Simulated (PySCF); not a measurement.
# PmCl3: ligand-field states

Wanted: ligand-field states for PmCl3.

Computed with PySCF 2.14.0 and routines of our own; the level stands in each step. Atoms count from 0.

### Step 1. The system as given

4 atoms, charge 0, states of the metal's open shell are computed; geometry from: model geometry, bond lengths from ionic radii.

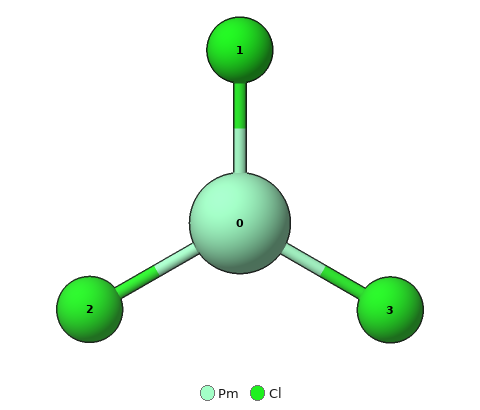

The starting geometry (promethium light green, chlorine green); sticks join atoms by distance alone.

### Step 2. Ligand-field states: state-averaged CASSCF

Job settings and geometry (Å):

```
{"job": {"kind": "lf", "basis": {"metal": "x2c-TZVPall", "ligand": "x2c-SVPall"}, "nevpt": false}, "charge": 0, "metal": "Pm", "open_shell": "f4"}
Pm     0.000000     0.000000     0.000000
Cl     2.500000     0.000000     0.000000
Cl    -1.250000     2.165064     0.000000
Cl    -1.250000    -2.165064     0.000000
```

Method: state-averaged CASSCF of the metal f shell, state-interaction spin-orbit coupling.

Started as:

```bash
$ OMP_NUM_THREADS=1 python lf_run.py task.json out
```

The driver reads the jobs from task.json and runs them one after another.

The program printed:

```text
basis functions 158, electrons 112, active (4e, 7o)
stage 1: DIIS on the effective Fock matrix, level shift 0.30
cycle   1  E = -11397.5572585658  dE = -1.140e+04  max|g| = 1.112e+00
cycle   2  E = -11398.3804782581  dE = -8.232e-01  max|g| = 1.571e+00
cycle   3  E = -11398.8819924448  dE = -5.015e-01  max|g| = 6.760e-01
cycle   4  E = -11398.9678610435  dE = -8.587e-02  max|g| = 2.322e-01
cycle   5  E = -11399.0215642522  dE = -5.370e-02  max|g| = 9.019e-02
cycle   6  E = -11399.0071364180  dE =  1.443e-02  max|g| = 1.663e-01
cycle   7  E = -11398.9640709309  dE =  4.307e-02  max|g| = 2.332e-01
cycle   8  E = -11398.5639134840  dE =  4.002e-01  max|g| = 8.027e-01
cycle   9  E = -11396.0419626058  dE =  2.522e+00  max|g| = 2.829e+00
cycle  10  E = -11384.7611242065  dE =  1.128e+01  max|g| = 6.342e+00
cycle  11  E = -11373.7421802234  dE =  1.102e+01  max|g| = 5.931e+00
cycle  12  E = -11367.6495314617  dE =  6.093e+00  max|g| = 8.734e+00
cycle  13  E = -11364.4560262171  dE =  3.194e+00  max|g| = 1.004e+01
cycle  14  E = -11363.0864149120  dE =  1.370e+00  max|g| = 9.474e+00
cycle  15  E = -11361.9430297815  dE =  1.143e+00  max|g| = 8.038e+00
stage 2: quasi-Newton rotations from the point of smallest gradient
cycle  17  E = -11399.0382562457  dE = -1.669e-02  max|g| = 5.871e-02
cycle  18  E = -11399.0406846962  dE = -2.428e-03  max|g| = 2.311e-02
cycle  19  E = -11399.0409960494  dE = -3.114e-04  max|g| = 2.366e-03
cycle  20  E = -11399.0410280453  dE = -3.200e-05  max|g| = 1.219e-03
cycle  21  E = -11399.0410314027  dE = -3.357e-06  max|g| = 4.999e-04
cycle  22  E = -11399.0410316870  dE = -2.843e-07  max|g| = 7.822e-05
cycle  23  E = -11399.0410317025  dE = -1.555e-08  max|g| = 1.810e-05
cycle  24  E = -11399.0410317037  dE = -1.204e-09  max|g| = 3.857e-06
converged average energy = -11399.0410317037

 mult deg   label        CASSCF/cm-1   NEVPT2/cm-1
   5   2   5I                  1.1
   5   3   5I                144.3
   5   2   5E''              171.2
   5   1   5A1''             283.2
   5   2   5E'               368.6
   5   2   5E''              492.1
   5   1   5A1'              543.2
   5   1   5A2'            14778.0
   5   2   5E''            14800.2
   5   2   5E'             14801.7
   5   1   5A1'            14971.4
   5   1   5A2''           15211.7
   5   1   5A1''           15307.5
   3   1   3A2'            17672.4
   3   2   3E''            17678.8
   3   2   3E'             17697.0
   3   1   3A1''           17713.8
   3   1   3A2''           17767.6
   3   2   3E'             17798.9
   3   2   3E''            17855.6
   3   2   3K              17918.8
   3   2   3E''            17958.1
   3   2   3E''            22295.3
   3   2   3E'             22435.7
   3   1   3A1''           22587.8
   3   1   3A2''           22621.7
   3   2   3E'             22834.3
   3   2   3E''            23036.4
   3   1   3A2'            23114.6
   5   1   5A1'            23312.1
   5   2   5E''            23335.3
   5   2   5E'             23383.7
   5   2   5E'             23468.0
   5   1   5A2''           23621.5
   5   1   5A1''           23706.0
   3   2   3E'             24206.6
   3   1   3A2''           24376.0
   3   1   3A1''           24443.2
   3   1   3A1'            24478.4
   3   2   3E''            24499.8
   3   2   3E'             24523.9
   3   2   3E'             24615.4
   3   1   3A2''           24661.8
   3   1   3A1''           24717.5
   3   2   3E''            24777.6
   3   2   3E'             24836.3
   3   1   3A1'            24848.0
   3   2   3E''            25009.4
   3   1   3A2'            25181.6
   3   1   3A1'            25182.9
   3   2   3E''            25313.6
   3   2   3E'             25326.5
   3   2   3E''            26775.7
   3   1   3A1'            26793.4
   3   2   3E'             27080.2
   3   1   3A2'            27528.9
   3   2   3E''            27834.1
   1   1   1A1'            28066.4
   1   2   1E''            28099.1
   1   2   1E'             28187.9

spin-orbit levels / cm-1
      0.00  x2  5I 0.71 5E'' 0.20 5I 0.07
    112.86  x1  5I 0.52 5E'' 0.45
    170.14  x1  5E'' 0.46 5I 0.25 5A1'' 0.13
    216.27  x2  5I 0.50 5E' 0.21 5A1'' 0.17
    355.57  x2  5E'' 0.29 5E' 0.29 5I 0.15
    435.02  x1  5E'' 0.46 5A1' 0.29 5E' 0.19
   1532.63  x2  5I 0.64 5E'' 0.26 5I 0.06
   1613.52  x2  5I 0.41 5E'' 0.21 5I 0.21
   1709.99  x1  5I 0.37 5E'' 0.34 5E' 0.17
   1739.79  x1  5E'' 0.38 5A1'' 0.29 5E' 0.28
   1812.99  x2  5I 0.37 5E'' 0.29 5E' 0.20
   1859.30  x2  5E'' 0.28 5A1' 0.28 5I 0.20
   1869.24  x1  5E' 0.57 5E'' 0.35 5I 0.06
   3211.37  x1  5I 0.66 5E'' 0.27 5I 0.04
   3211.41  x1  5I 0.66 5E'' 0.27 5I 0.04
   3273.65  x2  5I 0.41 5I 0.28 5E'' 0.18
   3365.20  x2  5E'' 0.38 5I 0.21 5E' 0.21
   3433.50  x1  5I 0.49 5E'' 0.32 5E'' 0.09
   3464.56  x1  5E' 0.39 5E'' 0.24 5I 0.18
   3507.41  x2  5A1' 0.35 5I 0.30 5A1'' 0.14
   3536.57  x2  5E'' 0.57 5I 0.17 5A1'' 0.13
   3545.59  x1  5E' 0.63 5A1' 0.25 5I 0.08
   4995.45  x2  5I 0.77 5E'' 0.21
   5068.83  x1  5I 0.36 5E'' 0.30 5I 0.28
   5069.13  x1  5I 0.35 5E'' 0.31 5I 0.28
   5129.04  x2  5E'' 0.40 5I 0.27 5A1'' 0.23
   5194.07  x2  5E' 0.44 5I 0.37 5E'' 0.16
   5258.89  x1  5I 0.49 5E'' 0.42 5E' 0.07
   5260.49  x1  5E'' 0.40 5A1'' 0.27 5I 0.25
   5317.70  x2  5A1' 0.36 5I 0.23 5E' 0.15
```

Run time: 21 s. Hardware: 1 thread of Arm Neoverse V2, shared host; peak memory 0.45 GiB.

In short:

```tsv
quantity	value
spin-orbit constant ζ	1057 cm⁻¹
```

Powder susceptibility:

```tsv
T (K)	χT (cm³ K/mol)	μ(eff)
2	0.654	2.29
5	0.661	2.30
10	0.674	2.32
20	0.699	2.36
30	0.723	2.40
50	0.765	2.47
75	0.805	2.54
100	0.835	2.58
150	0.878	2.65
200	0.911	2.70
250	0.937	2.74
300	0.962	2.77
```

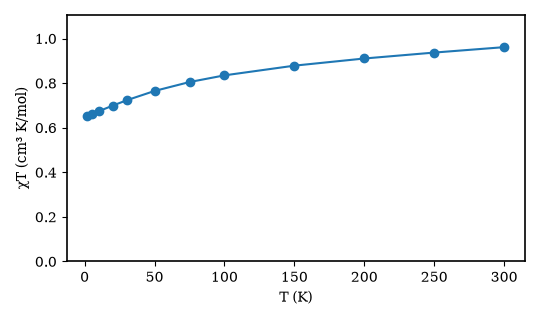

χT against temperature.

### Step 3. Ligand-field states: state-averaged CASSCF (solvent water) in water

Job settings and geometry (Å):

```
{"job": {"kind": "lf", "basis": {"metal": "x2c-TZVPall", "ligand": "x2c-SVPall"}, "nevpt": false, "solvent": "water"}, "charge": 0, "metal": "Pm", "open_shell": "f4"}
Pm     0.000000     0.000000     0.000000
Cl     2.500000     0.000000     0.000000
Cl    -1.250000     2.165064     0.000000
Cl    -1.250000    -2.165064     0.000000
```

Method: state-averaged CASSCF of the metal f shell, state-interaction spin-orbit coupling.

The program printed:

```text
basis functions 158, electrons 112, active (4e, 7o)
stage 1: DIIS on the effective Fock matrix, level shift 0.30
cycle   1  E = -11397.6326583255  dE = -1.140e+04  max|g| = 1.116e+00
cycle   2  E = -11398.0724178489  dE = -4.398e-01  max|g| = 2.190e+00
cycle   3  E = -11398.7963587478  dE = -7.239e-01  max|g| = 8.675e-01
cycle   4  E = -11399.0271002205  dE = -2.307e-01  max|g| = 2.338e-01
cycle   5  E = -11399.0264062239  dE =  6.940e-04  max|g| = 1.989e-01
cycle   6  E = -11398.8812243278  dE =  1.452e-01  max|g| = 4.413e-01
cycle   7  E = -11397.9123407275  dE =  9.689e-01  max|g| = 1.427e+00
cycle   8  E = -11396.2498991029  dE =  1.662e+00  max|g| = 2.502e+00
cycle   9  E = -11389.3685573135  dE =  6.881e+00  max|g| = 5.148e+00
cycle  10  E = -11377.6489477106  dE =  1.172e+01  max|g| = 6.655e+00
cycle  11  E = -11370.1814292359  dE =  7.468e+00  max|g| = 5.737e+00
cycle  12  E = -11371.1135217180  dE = -9.321e-01  max|g| = 5.621e+00
cycle  13  E = -11373.7193173944  dE = -2.606e+00  max|g| = 5.868e+00
cycle  14  E = -11375.9645314915  dE = -2.245e+00  max|g| = 6.553e+00
cycle  15  E = -11376.2850061572  dE = -3.205e-01  max|g| = 6.672e+00
stage 2: quasi-Newton rotations from the point of smallest gradient
cycle  17  E = -11399.0802018251  dE = -5.380e-02  max|g| = 4.163e-02
cycle  18  E = -11399.0835851081  dE = -3.383e-03  max|g| = 2.120e-02
cycle  19  E = -11399.0838533705  dE = -2.683e-04  max|g| = 7.566e-03
cycle  20  E = -11399.0838929499  dE = -3.958e-05  max|g| = 2.295e-03
cycle  21  E = -11399.0838978635  dE = -4.914e-06  max|g| = 6.511e-04
cycle  22  E = -11399.0838983351  dE = -4.717e-07  max|g| = 1.112e-04
cycle  23  E = -11399.0838983497  dE = -1.454e-08  max|g| = 2.516e-05
cycle  24  E = -11399.0838983515  dE = -1.879e-09  max|g| = 5.604e-06
converged average energy = -11399.0838983515

 mult deg   label        CASSCF/cm-1   NEVPT2/cm-1
   5   2   5I                  2.4
   5   1   5A2''              23.6
   5   2   5E'                56.7
   5   2   5E''              134.6
   5   1   5A1''             209.2
   5   2   5E'               276.7
   5   2   5E''              385.5
   5   1   5A1'              429.3
   5   1   5A2'            14790.2
   5   2   5E'             14794.0
   5   2   5E''            14820.0
   5   1   5A1'            14926.5
   5   1   5A2''           15096.1
   5   1   5A1''           15215.5
   3   1   3A2'            17656.7
   3   2   3E''            17661.2
   3   2   3E'             17674.2
   3   1   3A1''           17685.8
   3   1   3A2''           17737.5
   3   2   3E'             17762.9
   3   2   3E''            17809.3
   3   2   3K              17857.1
   3   2   3E''            17875.4
   3   2   3E''            22391.2
   3   2   3E'             22466.0
   3   1   3A1''           22551.5
   3   1   3A2''           22598.9
   3   2   3E'             22754.7
   3   2   3E''            22923.2
   3   1   3A2'            22990.9
   5   2   5G              23285.9
   5   1   5G              23289.2
   5   2   5E'             23319.7
   5   2   5E'             23412.4
   5   1   5A2''           23521.7
   5   1   5A1''           23636.4
   3   2   3E'             24267.0
   3   1   3A2''           24369.2
   3   1   3A1''           24457.7
   3   2   3E'             24494.6
   3   1   3A1'            24537.2
   3   2   3E''            24545.3
   3   2   3E'             24650.8
   3   1   3A2''           24685.5
   3   2   3E''            24729.4
   3   1   3A1''           24756.4
   3   1   3A1'            24793.0
   3   2   3E'             24841.4
   3   2   3E''            24980.2
   3   1   3A2'            25113.0
   3   1   3A1'            25115.8
   3   2   3E'             25152.2
   3   2   3E''            25199.3
   3   2   3E''            26765.8
   3   1   3A1'            26783.3
   3   2   3E'             27006.2
   3   1   3A2'            27561.5
   3   2   3E''            27789.4
   1   1   1A1'            28145.7
   1   2   1E''            28174.0

spin-orbit levels / cm-1
      0.00  x1  5I 0.67 5E'' 0.20 5E' 0.08
      0.12  x1  5I 0.67 5E'' 0.20 5E' 0.08
     55.34  x1  5E'' 0.43 5E' 0.38 5A2'' 0.16
    135.79  x1  5E'' 0.42 5E' 0.20 5E' 0.17
    135.83  x1  5E' 0.29 5E' 0.22 5A2'' 0.17
    135.98  x1  5E' 0.29 5E' 0.22 5A2'' 0.17
    252.58  x1  5E'' 0.28 5E' 0.26 5A1' 0.13
    252.91  x1  5E'' 0.28 5E' 0.26 5A1' 0.14
    328.03  x1  5E'' 0.44 5A1' 0.29 5E' 0.17
   1533.73  x2  5I 0.63 5E'' 0.26 5E' 0.05
   1573.32  x1  5E' 0.31 5I 0.21 5E'' 0.19
   1573.38  x1  5E' 0.31 5I 0.21 5E'' 0.19
   1643.29  x1  5E'' 0.31 5A2'' 0.27 5E'' 0.16
   1677.60  x1  5E'' 0.40 5A1'' 0.28 5E' 0.28
   1727.95  x1  5E' 0.34 5E'' 0.28 5E' 0.22
   1728.05  x1  5E' 0.34 5E'' 0.28 5E' 0.22
   1760.51  x1  5A1' 0.28 5E'' 0.27 5A2'' 0.20
   1760.80  x1  5A1' 0.28 5E'' 0.27 5A2'' 0.20
   1766.02  x1  5E' 0.50 5E'' 0.33 5E' 0.13
   3214.39  x1  5I 0.65 5E'' 0.27 5E' 0.04
   3214.45  x1  5I 0.65 5E'' 0.26 5E' 0.04
   3241.50  x2  5E' 0.33 5I 0.28 5E'' 0.16
   3309.05  x1  5E'' 0.37 5E' 0.21 5A2'' 0.20
   3309.14  x1  5E'' 0.38 5E' 0.21 5A2'' 0.20
   3356.15  x1  5E' 0.53 5E'' 0.35 5E'' 0.06
   3393.93  x1  5E' 0.44 5E'' 0.23 5E'' 0.20
   3419.90  x1  5A1' 0.34 5E' 0.22 5A1'' 0.15
   3420.02  x1  5A1' 0.34 5E' 0.22 5A1'' 0.15
   3439.01  x1  5E'' 0.54 5A2'' 0.17 5A1'' 0.12
   3439.30  x1  5E'' 0.54 5A2'' 0.17 5A1'' 0.12
```

Wall time 17 s (1 thread of Arm Neoverse V2, shared host); peak memory 0.47 GiB.

Key values:

```tsv
quantity	value
spin-orbit constant ζ	1058 cm⁻¹
```

Powder susceptibility:

```tsv
T (K)	χT (cm³ K/mol)	μ(eff)
2	0.606	2.20
20	0.692	2.35
100	0.845	2.60
300	0.967	2.78
```

(Part 1 of 2 ends here.)
